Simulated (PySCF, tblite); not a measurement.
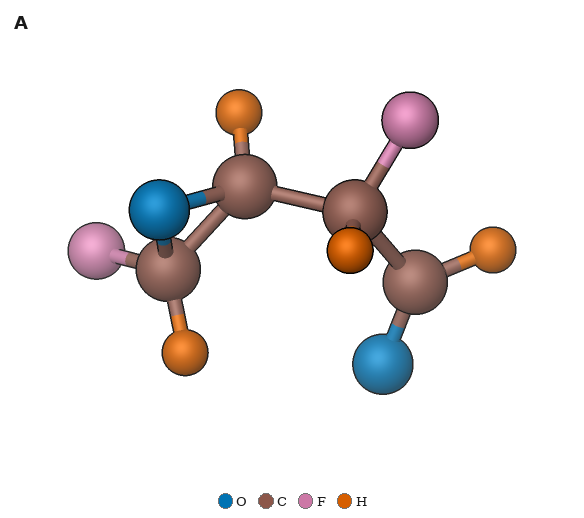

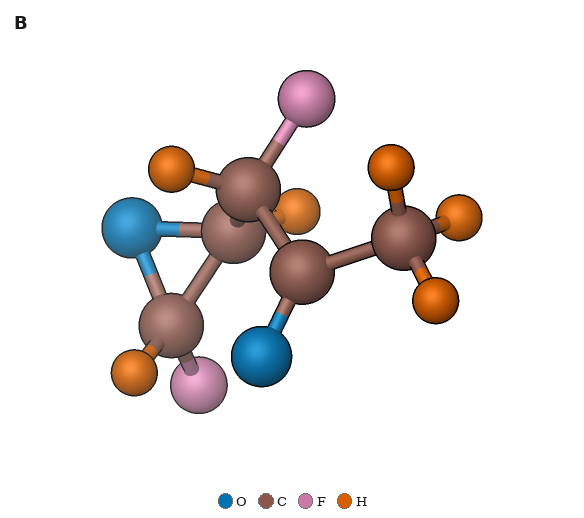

Two related species, optimised with GFN2-xTB; properties computed with PySCF 2.14.0. Both: charge 0, singlet.

Identify both.

A is C4H4F2O2 (O=C[C@@H](F)[C@@H]1O[C@H]1F), B is C5H6F2O2 (CC(=O)[C@@H](F)[C@@H]1O[C@H]1F).

Compare them. With PBE0/pcSseg-1: dipole moment (D), HOMO–LUMO gap (eV), HOMO energy (Kohn–Sham orbital) (eV). With PBE0/def2-SVPD: lowest vertical singlet excitation (eV), mean static polarisability (bohr³).

| quantity | A | B |
| --- | --- | --- |
| dipole moment (D) | 1.74 | 2.57 |
| HOMO–LUMO gap (eV) | 6.58 | 6.75 |
| HOMO energy (Kohn–Sham orbital) (eV) | −8.29 | −7.94 |
| lowest vertical singlet excitation (eV) | 4.19 | 4.43 |
| mean static polarisability (bohr³) | 52.7 | 64.5 |

Each is one conformer, and GFN2-xTB frequency runs at these geometries show minima.
